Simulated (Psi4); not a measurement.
**TiH2S2F2: single-point calculation**

System: TiH2S2F2, SMILES [F][Ti]([F])([SH])[SH].
Method: PBE/6-31G*, RKS (Psi4 1.11).

The geometry comes from this level: PBE0-D4/def2-TZVP.

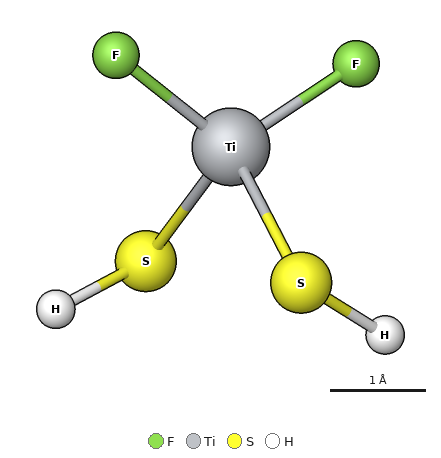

Fig. 1: The input geometry (ball-and-stick view, seen at a tilt). Sticks mark near contacts.

**Input file (f2h2s2ti.dat)**
```
memory 1600 MB

molecule geom {
  0 1
  F     -0.369600    -2.120800    -0.183800
  Ti     0.233900    -0.548500     0.261500
  F      1.483400    -0.520600     1.475100
  S     -1.415500     0.763400     1.120700
  S      0.957300     0.353400    -1.698900
  H     -2.195700     0.534500     0.045400
  H      1.367200     1.470600    -1.065600
  symmetry c1
}

set basis 6-31G*
set reference rks
set scf_type df
set damping_percentage 30

result, w = energy('pbe', return_wfn=True)
```

Hardware: 1 thread of Intel Xeon (Sapphire Rapids), 16 GiB of memory available, shared host.

Run as:
```bash
psi4 f2h2s2ti.dat f2h2s2ti.out -n 1
```

**The program's output**
```
Psi4 1.11 release

   => Loading Basis Set <=

    Name: 6-31G*
    Role: ORBITAL
    Keyword: BASIS

         ---------------------------------------------------------
                                   SCF
                              RKS Reference
                        1 Threads,   1525 MiB Core
         ---------------------------------------------------------

  ==> Geometry <==

    Molecular point group: c1
    Full point group: C1

    Geometry (in Angstrom), charge = 0, multiplicity = 1:

       Center              X                  Y                   Z               Mass
    ------------   -----------------  -----------------  -----------------  -----------------
         F           -0.480793904676    -1.865675110072    -0.299376467285    18.998403162730
         TI           0.122706095324    -0.293375110072     0.145923532715    47.947941980000
         F            1.372206095324    -0.265475110072     1.359523532715    18.998403162730
         S           -1.526693904676     1.018524889928     1.005123532715    31.972071174400
         S            0.846106095324     0.608524889928    -1.814476467285    31.972071174400
         H           -2.306893904676     0.789624889928    -0.070176467285     1.007825032230
         H            1.256006095324     1.725724889928    -1.181176467285     1.007825032230

  Running in c1 symmetry.

  Rotational constants: A =      0.07761  B =      0.05432  C =      0.04721 [cm^-1]
  Rotational constants: A =   2326.58979  B =   1628.54726  C =   1415.46271 [MHz]
  Nuclear repulsion =  459.889019262491900

  Charge       = 0
  Multiplicity = 1
  Electrons    = 74
  Nalpha       = 37
  Nbeta        = 37

  ==> Algorithm <==

  SCF Algorithm Type is DF.
  DIIS enabled.
  MOM disabled.
  Fractional occupation disabled.
  Guess Type is SAD.
  Energy threshold   = 1.00e-06
  Density threshold  = 1.00e-06
  Integral threshold = 1.00e-12

  ==> Primary Basis <==

  Basis Set: 6-31G*
    Blend: 6-31G*
    Number of shells: 44
    Number of basis functions: 111
    Number of Cartesian functions: 111
    Spherical Harmonics?: false
    Max angular momentum: 3

  ==> DFT Potential <==

   => LibXC <=

    Version 7.1.2

   => Composite Functional: PBE <=

    PBE GGA Exchange-Correlation Functional

    Deriv               =              1
    GGA                 =           TRUE
    Meta                =          FALSE

    Exchange Hybrid     =          FALSE
    MP2 Hybrid          =          FALSE

   => Exchange Functionals <=

    1.0000     XC_GGA_X_PBE

   => Correlation Functionals <=

    1.0000     XC_GGA_C_PBE

   => LibXC Density Thresholds  <==

    XC_GGA_C_PBE:  1.00E-12
    XC_GGA_X_PBE:  1.00E-15

   => Molecular Quadrature <=

    Radial Scheme          =       TREUTLER
    Pruning Scheme         =           NONE
    Nuclear Scheme         =       TREUTLER

    Blocking Scheme        =         OCTREE
    BS radius alpha        =              1
    Pruning alpha          =              1
    Radial Points          =             75
    Spherical Points       =            302
    Total Points           =         152800
    Total Blocks           =           1222
    Max Points             =            256
    Max Functions          =            107
    Weights Tolerance      =       1.00E-15

   => Loading Basis Set <=

    Name: (6-31G* AUX)
    Role: JKFIT
    Keyword: DF_BASIS_SCF

  ==> Integral Setup <==

  DFHelper Memory: AOs need 0.089 GiB; user supplied 0.758 GiB.
  SCF_SUBTYPE=INCORE selected. In-core MEM_DF algorithm will be used.
  Using in-core AOs.

  ==> MemDFJK: Density-Fitted J/K Matrices <==

    J tasked:                   Yes
    K tasked:                    No
    wK tasked:                   No
    Memory [MiB]:               776
    Algorithm:                 Core
    Schwarz Cutoff:           1E-12
    Mask sparsity (%):       2.5323
    Fitting Condition:        1E-10

   => Auxiliary Basis Set <=

  Basis Set: (6-31G* AUX)
    Blend: CC-PVDZ-JKFIT + DEF2-UNIVERSAL-JKFIT
    Number of shells: 196
    Number of basis functions: 849
    Number of Cartesian functions: 849
    Spherical Harmonics?: false
    Max angular momentum: 6

  Cached 100.0% of DFT collocation blocks in 0.359 [GiB].

  Minimum eigenvalue in the overlap matrix is 5.6747357209E-03.
  Reciprocal condition number of the overlap matrix is 9.2893602280E-04.
    Using symmetric orthogonalization.

  ==> Pre-Iterations <==

  SCF Guess: Superposition of Atomic Densities via on-the-fly atomic UHF (no occupation information).

   -------------------------
    Irrep   Nso     Nmo
   -------------------------
     A        111     111
   -------------------------
    Total     111     111
   -------------------------

  ==> Iterations <==

                           Total Energy        Delta E     RMS |[F,P]|

   @DF-RKS iter SAD: -1845.27421546064238   -1.84527e+03   0.00000e+00
   @DF-RKS iter   1: -1845.86331545556436   -5.89100e-01   7.13388e-03 ADIIS/DIIS
   @DF-RKS iter   2: -1841.09741333676516    4.76590e+00   3.84512e-02 ADIIS/DIIS/DAMP=30%
   @DF-RKS iter   3: -1851.69139204216867   -1.05940e+01   5.57205e-03 ADIIS/DIIS/DAMP=30%
   @DF-RKS iter   4: -1843.82034330898841    7.87105e+00   7.33574e-03 ADIIS/DIIS/DAMP=30%
   @DF-RKS iter   5: -1846.84985190150837   -3.02951e+00   3.17723e-03 ADIIS/DIIS/DAMP=30%
   @DF-RKS iter   6: -1846.30221627808896    5.47636e-01   2.02799e-03 ADIIS/DIIS/DAMP=30%
   @DF-RKS iter   7: -1846.30857582525982   -6.35955e-03   6.39321e-04 ADIIS/DIIS/DAMP=30%
   @DF-RKS iter   8: -1846.21996018653840    8.86156e-02   6.05307e-04 ADIIS/DIIS/DAMP=30%
   @DF-RKS iter   9: -1846.21437554747786    5.58464e-03   2.49826e-04 ADIIS/DIIS/DAMP=30%
   @DF-RKS iter  10: -1846.16085994487207    5.35156e-02   1.71604e-04 ADIIS/DIIS/DAMP=30%
   @DF-RKS iter  11: -1846.15234171432576    8.51823e-03   8.78573e-05 DIIS/DAMP=30%
   @DF-RKS iter  12: -1846.14415104522323    8.19067e-03   5.39844e-05 DIIS/DAMP=30%
   @DF-RKS iter  13: -1846.13706995227403    7.08109e-03   3.01314e-05 DIIS/DAMP=30%
   @DF-RKS iter  14: -1846.13281918111215    4.25077e-03   1.59850e-05 DIIS/DAMP=30%
   @DF-RKS iter  15: -1846.13334531749229   -5.26136e-04   9.62019e-06 DIIS/DAMP=30%
   @DF-RKS iter  16: -1846.13270800939654    6.37308e-04   5.35194e-06 DIIS/DAMP=30%
   @DF-RKS iter  17: -1846.13214794590863    5.60063e-04   2.09809e-06 DIIS/DAMP=30%
   @DF-RKS iter  18: -1846.13312046336409   -9.72517e-04   1.68259e-06 DIIS/DAMP=30%
   @DF-RKS iter  19: -1846.13273366554313    3.86798e-04   1.21287e-06 DIIS/DAMP=30%
   @DF-RKS iter  20: -1846.13323892421022   -5.05259e-04   1.32609e-07 DIIS/DAMP=30%
   @DF-RKS iter  21: -1846.13322490424252    1.40200e-05   9.79092e-08 DIIS/DAMP=30%
   @DF-RKS iter  22: -1846.13323502954063   -1.01253e-05   1.56573e-07 DIIS/DAMP=30%
   @DF-RKS iter  23: -1846.13324379216760   -8.76263e-06   1.26017e-07 DIIS/DAMP=30%
   @DF-RKS iter  24: -1846.13325064836681   -6.85620e-06   8.59018e-08 DIIS/DAMP=30%
   @DF-RKS iter  25: -1846.13325045469264    1.93674e-07   6.55610e-08 DIIS/DAMP=30%
  Energy and wave function converged.

  ==> Post-Iterations <==

   Electrons on quadrature grid:
      Ntotal   =   74.0000041875 ; deviation = 4.188e-06

    Orbital Energies [Eh]
    ---------------------

    Doubly Occupied:

       1A   -177.774772     2A    -88.073737     3A    -88.073728
       4A    -24.296223     5A    -24.296219     6A    -19.565348
       7A    -16.354093     8A    -16.351331     9A    -16.351328
      10A     -7.689399    11A     -7.689388    12A     -5.711813
      13A     -5.711796    14A     -5.706349    15A     -5.706334
      16A     -5.704156    17A     -5.704137    18A     -2.301889
      19A     -1.475668    20A     -1.459749    21A     -1.452525
      22A     -1.065147    23A     -1.054329    24A     -0.673654
      25A     -0.667537    26A     -0.416924    27A     -0.415130
      28A     -0.401592    29A     -0.389770    30A     -0.387865
      31A     -0.383831    32A     -0.374799    33A     -0.366443
      34A     -0.296650    35A     -0.287321    36A     -0.271155
      37A     -0.241911

    Virtual:

      38A     -0.142666    39A     -0.130256    40A     -0.109682
      41A     -0.087467    42A     -0.086690    43A     -0.039301
      44A     -0.007236    45A      0.012978    46A      0.025349
      47A      0.041141    48A      0.055550    49A      0.149226
      50A      0.172250    51A      0.172344    52A      0.197778
      53A      0.298720    54A      0.304910    55A      0.311091
      56A      0.343646    57A      0.359785    58A      0.404844
      59A      0.405088    60A      0.452031    61A      0.534842
      62A      0.582969    63A      0.617903    64A      0.617975
      65A      0.665971    66A      0.684397    67A      0.702392
      68A      0.708469    69A      0.717112    70A      0.760192
      71A      0.823244    72A      0.846656    73A      0.914933
      74A      0.964319    75A      1.028101    76A      1.061385
      77A      1.073209    78A      1.132371    79A      1.153760
      80A      1.183288    81A      1.213832    82A      1.217482
      83A      1.321005    84A      1.324484    85A      1.415597
      86A      1.517665    87A      1.527317    88A      1.531016
      89A      1.622048    90A      1.642075    91A      1.679482
      92A      1.743528    93A      1.754294    94A      1.755982
      95A      1.783230    96A      1.791553    97A      1.879489
      98A      1.992656    99A      2.003476   100A      2.016040
     101A      2.232521   102A      2.371943   103A      2.398579
     104A      2.474942   105A      3.090928   106A      3.240369
     107A      3.790953   108A      3.803081   109A      4.025624
     110A      4.061825   111A      5.166052

    Final Occupation by Irrep:
              A
    DOCC [    37 ]
    NA   [    37 ]
    NB   [    37 ]

  @DF-RKS Final Energy: -1846.13325045469264

   => Energetics <=

    Nuclear Repulsion Energy =            459.8890192624918996
    One-Electron Energy =               -3460.8643745459562524
    Two-Electron Energy =                1269.2020319883999946
    DFT Exchange-Correlation Energy =    -114.3599271596281284
    Empirical Dispersion Energy =           0.0000000000000000
    VV10 Nonlocal Energy =                  0.0000000000000000
    Total Energy =                      -1846.1332504546926430

Computation Completed

Properties will be evaluated at   0.000000,   0.000000,   0.000000 [a0]

Properties computed using the SCF density matrix

 Multipole Moments:

 ------------------------------------------------------------------------------------
     Multipole            Electronic (a.u.)      Nuclear  (a.u.)        Total (a.u.)
 ------------------------------------------------------------------------------------

 L = 1.  Multiply by 2.5417464519 to convert [e a0] to [Debye]
 Dipole X            :          2.2362504           -2.3017789           -0.0655285
 Dipole Y            :         -5.3482247            5.5057962            0.1575715
 Dipole Z            :          2.6603534           -2.7388908           -0.0785374
 Magnitude           :                                                    0.1878587

 ------------------------------------------------------------------------------------

	total time  =         12 seconds =       0.20 minutes

    Psi4 run time: 0:00:11.59
```

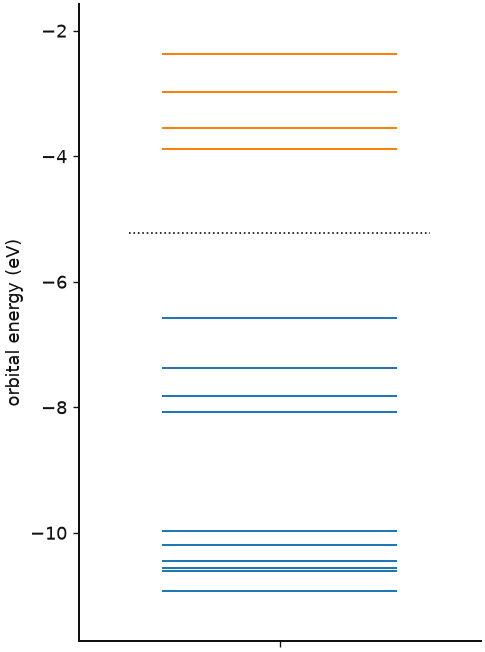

Fig. 2: Orbital energies near the frontier; the dotted line parts filled from empty levels, and levels within 0.02 eV of each other stand side by side. Highest filled −6.58 eV, lowest empty −3.88 eV, 2.70 eV apart.

**Results in brief**

- outcome: converged
- total energy: −1846.133250 hartree
- basis functions: 111
- HOMO: −6.58 eV
- LUMO: −3.88 eV
- dipole moment: 0.48 D
- wall time: 13 s
- peak memory: 0.68 GiB
